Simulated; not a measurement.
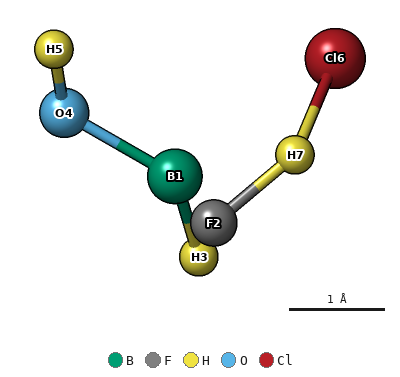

*The structure as given in the input (ball-and-stick view, seen at a tilt; atoms are numbered from 1 in the order of the input).*

Bond lengths as drawn: B–H 1.20 Å, B–O 1.34 Å, Cl–H 1.58 Å, F–H 1.13 Å and H–O 0.96 Å.

BH3ClOF: molecular dynamics (part 1 of 3)

BH3ClOF, computed with RKS PBE0-D4/def2-SVP.

It belongs to a series of runs on one base structure; here: dynamics from the highest image of the converged band. Figures and captions count atoms from 1; the log counts them from 0 in places.

### Input file
```yaml
crystal:
  periodic: [false, false, false]
  atoms:
    - { symbol: B, position_ang: [0.006349, 0.134, -0.045624] }
    - { symbol: F, position_ang: [0.010113, -0.191041, 1.514757] }
    - { symbol: H, position_ang: [1.122979, 0.114711, -0.475851] }
    - { symbol: O, position_ang: [-1.012009, -0.451147, -0.696562] }
    - { symbol: H, position_ang: [-1.87534, -0.37552, -0.278339] }
    - { symbol: Cl, position_ang: [-0.405325, 2.098122, 0.582739] }
    - { symbol: H, position_ang: [-0.179166, 0.914674, 1.60398] }
basis:
  gaussian: { orbitals: def2-SVP }
hamiltonian:
  xc: pbe0
  dispersion: d4
md:
  timestep: 0.5
  n_steps: 200
  ensemble: nve
  temperature: 100.0
  initial_velocities: maxwell_boltzmann
  seed: 9566
```

Command:
```bash
dft run input.yaml --threads 2 --pin off --max-ram 3072MiB --backend cpu --events-out ev --progress --plain --runs-dir out
```

### The program's output
```
Engine: dft, x86_64-unknown-linux-gnu
Functional definition: PBE0
  parameter a = 0.25
  parameter kappa = 0.804
  parameter beta = 0.06672455060314922
  exchange = (1 - a)*pbe_x(kappa = kappa, mu = beta*pi^2/3) + a*exact_x
  correlation = pbe_c(beta = beta)
786 factors; integrals over basis functions are off by at most 3.4e-4 eV
mean field evaluation 1: about -17992.0528 eV, gradient 4.5e1 eV
mean field evaluation 2: about -17987.7199 eV, gradient 6.7e1 eV
mean field evaluation 4: about -17995.5285 eV, gradient 1.6e0 eV
mean field evaluation 8: about -17995.5733 eV, gradient 9.3e-2 eV
mean field -17995.57336652 eV, -661.3251233821 hartree, gradient 3.6e-5 eV, S^2 0.000000; 0 other end points of the search recorded, 0 dependent functions left out
the calculation of the forces begins
reference -17995.57338618 eV, -661.3251241045 hartree; 21, 21 occupied and 54, 54 virtual orbitals, 786 factors
md step     0: t =     0.00 fs  T =   100.0 K  F+E_penalty+E_count = -17995.66301168 eV  E_kin = 0.064630 eV  conserved = -17995.59838168 eV  (25 SCF iters)
these checks for a lower state are left out or cut short: starts, cluster_reference, orbital_swaps, neighbouring_geometries, increment
786 factors; integrals over basis functions are off by at most 3.4e-4 eV
mean field evaluation 16: about -17995.5299 eV, gradient 6.3e-1 eV
mean field -17995.57156799 eV, -661.3250572872 hartree, gradient 1.1e-5 eV, S^2 0.000000; 0 other end points of the search recorded, 0 dependent functions left out
the calculation of the forces begins
reference -17995.57158762 eV, -661.3250580086 hartree; 21, 21 occupied and 54, 54 virtual orbitals, 786 factors
md step     1: t =     0.50 fs  T =    97.3 K  F+E_penalty+E_count = -17995.66121922 eV  E_kin = 0.062882 eV  conserved = -17995.59833710 eV  (31 SCF iters)
[... from here on the SCF iterations and repeated set-up lines of each step are left out, up to the last step ...]
md step     2: t =     1.00 fs  T =    90.2 K  F+E_penalty+E_count = -17995.65653200 eV  E_kin = 0.058310 eV  conserved = -17995.59822235 eV  (23 SCF iters)
md step     3: t =     1.50 fs  T =    81.4 K  F+E_penalty+E_count = -17995.65071597 eV  E_kin = 0.052622 eV  conserved = -17995.59809372 eV  (23 SCF iters)
md step     4: t =     2.00 fs  T =    73.8 K  F+E_penalty+E_count = -17995.64574547 eV  E_kin = 0.047728 eV  conserved = -17995.59801758 eV  (23 SCF iters)
md step     5: t =     2.50 fs  T =    69.3 K  F+E_penalty+E_count = -17995.64279849 eV  E_kin = 0.044771 eV  conserved = -17995.59802761 eV  (23 SCF iters)
md step     6: t =     3.00 fs  T =    67.5 K  F+E_penalty+E_count = -17995.64174462 eV  E_kin = 0.043641 eV  conserved = -17995.59810389 eV  (23 SCF iters)
md step     7: t =     3.50 fs  T =    66.9 K  F+E_penalty+E_count = -17995.64143524 eV  E_kin = 0.043244 eV  conserved = -17995.59819132 eV  (23 SCF iters)
md step     8: t =     4.00 fs  T =    65.4 K  F+E_penalty+E_count = -17995.64052966 eV  E_kin = 0.042291 eV  conserved = -17995.59823904 eV  (23 SCF iters)
md step     9: t =     4.50 fs  T =    62.0 K  F+E_penalty+E_count = -17995.63827633 eV  E_kin = 0.040048 eV  conserved = -17995.59822784 eV  (24 SCF iters)
md step    10: t =     5.00 fs  T =    56.7 K  F+E_penalty+E_count = -17995.63482583 eV  E_kin = 0.036654 eV  conserved = -17995.59817176 eV  (23 SCF iters)
md step    11: t =     5.50 fs  T =    50.9 K  F+E_penalty+E_count = -17995.63103122 eV  E_kin = 0.032929 eV  conserved = -17995.59810264 eV  (23 SCF iters)
md step    12: t =     6.00 fs  T =    46.3 K  F+E_penalty+E_count = -17995.62795866 eV  E_kin = 0.029906 eV  conserved = -17995.59805266 eV  (23 SCF iters)
md step    13: t =     6.50 fs  T =    43.8 K  F+E_penalty+E_count = -17995.62638132 eV  E_kin = 0.028339 eV  conserved = -17995.59804228 eV  (23 SCF iters)
md step    14: t =     7.00 fs  T =    43.9 K  F+E_penalty+E_count = -17995.62645426 eV  E_kin = 0.028380 eV  conserved = -17995.59807450 eV  (24 SCF iters)
md step    15: t =     7.50 fs  T =    45.7 K  F+E_penalty+E_count = -17995.62766998 eV  E_kin = 0.029536 eV  conserved = -17995.59813370 eV  (25 SCF iters)
md step    16: t =     8.00 fs  T =    47.8 K  F+E_penalty+E_count = -17995.62911149 eV  E_kin = 0.030922 eV  conserved = -17995.59818969 eV  (24 SCF iters)
md step    17: t =     8.50 fs  T =    49.1 K  F+E_penalty+E_count = -17995.62993081 eV  E_kin = 0.031722 eV  conserved = -17995.59820876 eV  (24 SCF iters)
md step    18: t =     9.00 fs  T =    49.0 K  F+E_penalty+E_count = -17995.62986773 eV  E_kin = 0.031696 eV  conserved = -17995.59817178 eV  (24 SCF iters)
md step    19: t =     9.50 fs  T =    48.6 K  F+E_penalty+E_count = -17995.62952720 eV  E_kin = 0.031435 eV  conserved = -17995.59809179 eV  (25 SCF iters)
md step    20: t =    10.00 fs  T =    49.7 K  F+E_penalty+E_count = -17995.63016122 eV  E_kin = 0.032147 eV  conserved = -17995.59801388 eV  (26 SCF iters)
md step    21: t =    10.50 fs  T =    54.1 K  F+E_penalty+E_count = -17995.63296058 eV  E_kin = 0.034968 eV  conserved = -17995.59799282 eV  (23 SCF iters)
md step    22: t =    11.00 fs  T =    62.2 K  F+E_penalty+E_count = -17995.63823254 eV  E_kin = 0.040180 eV  conserved = -17995.59805280 eV  (23 SCF iters)
md step    23: t =    11.50 fs  T =    72.5 K  F+E_penalty+E_count = -17995.64504545 eV  E_kin = 0.046879 eV  conserved = -17995.59816644 eV  (24 SCF iters)
md step    24: t =    12.00 fs  T =    82.6 K  F+E_penalty+E_count = -17995.65164690 eV  E_kin = 0.053375 eV  conserved = -17995.59827152 eV  (24 SCF iters)
md step    25: t =    12.50 fs  T =    89.9 K  F+E_penalty+E_count = -17995.65640874 eV  E_kin = 0.058097 eV  conserved = -17995.59831160 eV  (32 SCF iters)
md step    26: t =    13.00 fs  T =    93.5 K  F+E_penalty+E_count = -17995.65869696 eV  E_kin = 0.060430 eV  conserved = -17995.59826708 eV  (31 SCF iters)
md step    27: t =    13.50 fs  T =    94.4 K  F+E_penalty+E_count = -17995.65918578 eV  E_kin = 0.061026 eV  conserved = -17995.59815985 eV  (31 SCF iters)
md step    28: t =    14.00 fs  T =    95.2 K  F+E_penalty+E_count = -17995.65953280 eV  E_kin = 0.061496 eV  conserved = -17995.59803658 eV  (31 SCF iters)
md step    29: t =    14.50 fs  T =    98.6 K  F+E_penalty+E_count = -17995.66166106 eV  E_kin = 0.063716 eV  conserved = -17995.59794539 eV  (24 SCF iters)
md step    30: t =    15.00 fs  T =   106.9 K  F+E_penalty+E_count = -17995.66699960 eV  E_kin = 0.069081 eV  conserved = -17995.59791908 eV  (32 SCF iters)
md step    31: t =    15.50 fs  T =   120.7 K  F+E_penalty+E_count = -17995.67596469 eV  E_kin = 0.078000 eV  conserved = -17995.59796488 eV  (31 SCF iters)
md step    32: t =    16.00 fs  T =   138.9 K  F+E_penalty+E_count = -17995.68784711 eV  E_kin = 0.089785 eV  conserved = -17995.59806227 eV  (31 SCF iters)
md step    33: t =    16.50 fs  T =   159.3 K  F+E_penalty+E_count = -17995.70114248 eV  E_kin = 0.102974 eV  conserved = -17995.59816833 eV  (31 SCF iters)
md step    34: t =    17.00 fs  T =   179.5 K  F+E_penalty+E_count = -17995.71422834 eV  E_kin = 0.115995 eV  conserved = -17995.59823333 eV  (31 SCF iters)
md step    35: t =    17.50 fs  T =   197.9 K  F+E_penalty+E_count = -17995.72613833 eV  E_kin = 0.127914 eV  conserved = -17995.59822434 eV  (31 SCF iters)
md step    36: t =    18.00 fs  T =   214.9 K  F+E_penalty+E_count = -17995.73706374 eV  E_kin = 0.138917 eV  conserved = -17995.59814689 eV  (31 SCF iters)
md step    37: t =    18.50 fs  T =   232.4 K  F+E_penalty+E_count = -17995.74824987 eV  E_kin = 0.150199 eV  conserved = -17995.59805041 eV  (30 SCF iters)
md step    38: t =    19.00 fs  T =   252.6 K  F+E_penalty+E_count = -17995.76124244 eV  E_kin = 0.163242 eV  conserved = -17995.59800034 eV  (26 SCF iters)
md step    39: t =    19.50 fs  T =   276.8 K  F+E_penalty+E_count = -17995.77690456 eV  E_kin = 0.178871 eV  conserved = -17995.59803318 eV  (30 SCF iters)
md step    40: t =    20.00 fs  T =   304.4 K  F+E_penalty+E_count = -17995.79487211 eV  E_kin = 0.196743 eV  conserved = -17995.59812934 eV  (30 SCF iters, 3 dispersion substeps)
md step    41: t =    20.50 fs  T =   333.6 K  F+E_penalty+E_count = -17995.81384460 eV  E_kin = 0.215616 eV  conserved = -17995.59822828 eV  (30 SCF iters, 3 dispersion substeps)
md step    42: t =    21.00 fs  T =   362.4 K  F+E_penalty+E_count = -17995.83249058 eV  E_kin = 0.234220 eV  conserved = -17995.59827086 eV  (30 SCF iters, 3 dispersion substeps)
md step    43: t =    21.50 fs  T =   390.1 K  F+E_penalty+E_count = -17995.85034138 eV  E_kin = 0.252108 eV  conserved = -17995.59823367 eV  (31 SCF iters, 3 dispersion substeps)
md step    44: t =    22.00 fs  T =   417.8 K  F+E_penalty+E_count = -17995.86815315 eV  E_kin = 0.270019 eV  conserved = -17995.59813444 eV  (30 SCF iters, 3 dispersion substeps)
md step    45: t =    22.50 fs  T =   448.1 K  F+E_penalty+E_count = -17995.88762782 eV  E_kin = 0.289609 eV  conserved = -17995.59801837 eV  (30 SCF iters, 3 dispersion substeps)
md step    46: t =    23.00 fs  T =   483.9 K  F+E_penalty+E_count = -17995.91070204 eV  E_kin = 0.312764 eV  conserved = -17995.59793761 eV  (31 SCF iters, 3 dispersion substeps)
md step    47: t =    23.50 fs  T =   527.3 K  F+E_penalty+E_count = -17995.93872319 eV  E_kin = 0.340789 eV  conserved = -17995.59793393 eV  (31 SCF iters, 3 dispersion substeps)
md step    48: t =    24.00 fs  T =   578.3 K  F+E_penalty+E_count = -17995.97179980 eV  E_kin = 0.373776 eV  conserved = -17995.59802383 eV  (30 SCF iters, 3 dispersion substeps)
md step    49: t =    24.50 fs  T =   635.0 K  F+E_penalty+E_count = -17996.00855877 eV  E_kin = 0.410368 eV  conserved = -17995.59819036 eV  (30 SCF iters, 3 dispersion substeps)
md step    50: t =    25.00 fs  T =   693.3 K  F+E_penalty+E_count = -17996.04644105 eV  E_kin = 0.448058 eV  conserved = -17995.59838310 eV  (30 SCF iters, 3 dispersion substeps)
md step    51: t =    25.50 fs  T =   748.8 K  F+E_penalty+E_count = -17996.08250206 eV  E_kin = 0.483965 eV  conserved = -17995.59853673 eV  (30 SCF iters, 3 dispersion substeps)
md step    52: t =    26.00 fs  T =   798.1 K  F+E_penalty+E_count = -17996.11442651 eV  E_kin = 0.515825 eV  conserved = -17995.59860105 eV  (30 SCF iters, 3 dispersion substeps)
md step    53: t =    26.50 fs  T =   839.7 K  F+E_penalty+E_count = -17996.14128443 eV  E_kin = 0.542712 eV  conserved = -17995.59857276 eV  (30 SCF iters, 3 dispersion substeps)
md step    54: t =    27.00 fs  T =   874.3 K  F+E_penalty+E_count = -17996.16358593 eV  E_kin = 0.565089 eV  conserved = -17995.59849726 eV  (30 SCF iters, 3 dispersion substeps)
md step    55: t =    27.50 fs  T =   903.8 K  F+E_penalty+E_count = -17996.18258911 eV  E_kin = 0.584149 eV  conserved = -17995.59843998 eV  (30 SCF iters, 3 dispersion substeps)
md step    56: t =    28.00 fs  T =   929.7 K  F+E_penalty+E_count = -17996.19931628 eV  E_kin = 0.600877 eV  conserved = -17995.59843965 eV  (26 SCF iters, 3 dispersion substeps)
md step    57: t =    28.50 fs  T =   952.3 K  F+E_penalty+E_count = -17996.21396698 eV  E_kin = 0.615483 eV  conserved = -17995.59848369 eV  (30 SCF iters, 3 dispersion substeps)
md step    58: t =    29.00 fs  T =   971.0 K  F+E_penalty+E_count = -17996.22608738 eV  E_kin = 0.627561 eV  conserved = -17995.59852617 eV  (30 SCF iters, 3 dispersion substeps)
md step    59: t =    29.50 fs  T =   985.2 K  F+E_penalty+E_count = -17996.23524255 eV  E_kin = 0.636716 eV  conserved = -17995.59852653 eV  (30 SCF iters, 3 dispersion substeps)
md step    60: t =    30.00 fs  T =   995.1 K  F+E_penalty+E_count = -17996.24161598 eV  E_kin = 0.643139 eV  conserved = -17995.59847704 eV  (30 SCF iters, 3 dispersion substeps)
md step    61: t =    30.50 fs  T =  1002.2 K  F+E_penalty+E_count = -17996.24613102 eV  E_kin = 0.647730 eV  conserved = -17995.59840054 eV  (30 SCF iters, 3 dispersion substeps)
md step    62: t =    31.00 fs  T =  1008.5 K  F+E_penalty+E_count = -17996.25010467 eV  E_kin = 0.651774 eV  conserved = -17995.59833077 eV  (30 SCF iters, 3 dispersion substeps)
md step    63: t =    31.50 fs  T =  1015.7 K  F+E_penalty+E_count = -17996.25471968 eV  E_kin = 0.656427 eV  conserved = -17995.59829238 eV  (30 SCF iters, 3 dispersion substeps)
md step    64: t =    32.00 fs  T =  1024.8 K  F+E_penalty+E_count = -17996.26062738 eV  E_kin = 0.662338 eV  conserved = -17995.59828984 eV  (30 SCF iters, 3 dispersion substeps)
md step    65: t =    32.50 fs  T =  1036.0 K  F+E_penalty+E_count = -17996.26786390 eV  E_kin = 0.669557 eV  conserved = -17995.59830718 eV  (30 SCF iters, 3 dispersion substeps)
md step    66: t =    33.00 fs  T =  1048.7 K  F+E_penalty+E_count = -17996.27609494 eV  E_kin = 0.677779 eV  conserved = -17995.59831557 eV  (30 SCF iters, 3 dispersion substeps)
md step    67: t =    33.50 fs  T =  1062.6 K  F+E_penalty+E_count = -17996.28507141 eV  E_kin = 0.686785 eV  conserved = -17995.59828689 eV  (30 SCF iters, 3 dispersion substeps)
md step    68: t =    34.00 fs  T =  1078.3 K  F+E_penalty+E_count = -17996.29508320 eV  E_kin = 0.696874 eV  conserved = -17995.59820952 eV  (30 SCF iters, 3 dispersion substeps)
md step    69: t =    34.50 fs  T =  1097.1 K  F+E_penalty+E_count = -17996.30715647 eV  E_kin = 0.709054 eV  conserved = -17995.59810200 eV  (30 SCF iters, 3 dispersion substeps)
md step    70: t =    35.00 fs  T =  1121.4 K  F+E_penalty+E_count = -17996.32279303 eV  E_kin = 0.724781 eV  conserved = -17995.59801209 eV  (30 SCF iters, 3 dispersion substeps)
md step    71: t =    35.50 fs  T =  1153.1 K  F+E_penalty+E_count = -17996.34325356 eV  E_kin = 0.745254 eV  conserved = -17995.59799946 eV  (30 SCF iters, 3 dispersion substeps)
md step    72: t =    36.00 fs  T =  1192.3 K  F+E_penalty+E_count = -17996.36866236 eV  E_kin = 0.770560 eV  conserved = -17995.59810195 eV  (30 SCF iters, 3 dispersion substeps)
md step    73: t =    36.50 fs  T =  1236.5 K  F+E_penalty+E_count = -17996.39743883 eV  E_kin = 0.799134 eV  conserved = -17995.59830517 eV  (30 SCF iters, 3 dispersion substeps)
md step    74: t =    37.00 fs  T =  1281.1 K  F+E_penalty+E_count = -17996.42650723 eV  E_kin = 0.827966 eV  conserved = -17995.59854079 eV  (26 SCF iters, 3 dispersion substeps)
md step    75: t =    37.50 fs  T =  1320.7 K  F+E_penalty+E_count = -17996.45231913 eV  E_kin = 0.853600 eV  conserved = -17995.59871936 eV  (30 SCF iters, 3 dispersion substeps)
md step    76: t =    38.00 fs  T =  1351.4 K  F+E_penalty+E_count = -17996.47219799 eV  E_kin = 0.873420 eV  conserved = -17995.59877759 eV  (30 SCF iters, 3 dispersion substeps)
md step    77: t =    38.50 fs  T =  1371.8 K  F+E_penalty+E_count = -17996.48530987 eV  E_kin = 0.886596 eV  conserved = -17995.59871395 eV  (30 SCF iters, 3 dispersion substeps)
md step    78: t =    39.00 fs  T =  1383.6 K  F+E_penalty+E_count = -17996.49277891 eV  E_kin = 0.894222 eV  conserved = -17995.59855698 eV  (30 SCF iters, 3 dispersion substeps)
md step    79: t =    39.50 fs  T =  1390.6 K  F+E_penalty+E_count = -17996.49709296 eV  E_kin = 0.898713 eV  conserved = -17995.59837986 eV  (30 SCF iters, 3 dispersion substeps)
md step    80: t =    40.00 fs  T =  1396.9 K  F+E_penalty+E_count = -17996.50104285 eV  E_kin = 0.902797 eV  conserved = -17995.59824586 eV  (31 SCF iters, 3 dispersion substeps)
md step    81: t =    40.50 fs  T =  1405.7 K  F+E_penalty+E_count = -17996.50673043 eV  E_kin = 0.908535 eV  conserved = -17995.59819564 eV  (31 SCF iters, 3 dispersion substeps)
md step    82: t =    41.00 fs  T =  1418.3 K  F+E_penalty+E_count = -17996.51491622 eV  E_kin = 0.916677 eV  conserved = -17995.59823940 eV  (31 SCF iters, 3 dispersion substeps)
md step    83: t =    41.50 fs  T =  1433.5 K  F+E_penalty+E_count = -17996.52485304 eV  E_kin = 0.926497 eV  conserved = -17995.59835642 eV  (31 SCF iters, 3 dispersion substeps)
md step    84: t =    42.00 fs  T =  1448.4 K  F+E_penalty+E_count = -17996.53461672 eV  E_kin = 0.936115 eV  conserved = -17995.59850182 eV  (31 SCF iters, 3 dispersion substeps)
md step    85: t =    42.50 fs  T =  1459.4 K  F+E_penalty+E_count = -17996.54184050 eV  E_kin = 0.943217 eV  conserved = -17995.59862345 eV  (30 SCF iters, 3 dispersion substeps)
md step    86: t =    43.00 fs  T =  1463.6 K  F+E_penalty+E_count = -17996.54460982 eV  E_kin = 0.945952 eV  conserved = -17995.59865824 eV  (30 SCF iters, 3 dispersion substeps)
md step    87: t =    43.50 fs  T =  1460.1 K  F+E_penalty+E_count = -17996.54227583 eV  E_kin = 0.943681 eV  conserved = -17995.59859458 eV  (30 SCF iters, 3 dispersion substeps)
md step    88: t =    44.00 fs  T =  1450.2 K  F+E_penalty+E_count = -17996.53569832 eV  E_kin = 0.937240 eV  conserved = -17995.59845838 eV  (30 SCF iters, 3 dispersion substeps)
md step    89: t =    44.50 fs  T =  1436.7 K  F+E_penalty+E_count = -17996.52684584 eV  E_kin = 0.928539 eV  conserved = -17995.59830639 eV  (29 SCF iters, 3 dispersion substeps)
md step    90: t =    45.00 fs  T =  1423.1 K  F+E_penalty+E_count = -17996.51793009 eV  E_kin = 0.919739 eV  conserved = -17995.59819060 eV  (30 SCF iters, 3 dispersion substeps)
md step    91: t =    45.50 fs  T =  1411.8 K  F+E_penalty+E_count = -17996.51060074 eV  E_kin = 0.912465 eV  conserved = -17995.59813607 eV  (30 SCF iters, 3 dispersion substeps)
```

The PBE0-D4/def2-SVP dynamics run behind this (7 atoms in its input) needed 4.7 min of wall time on 2 threads of Intel Xeon Platinum 8259CL (Skylake/Cascade Lake), with a peak memory of 0.18 GiB. The host was shared, so the time is rough. The program was a development build.
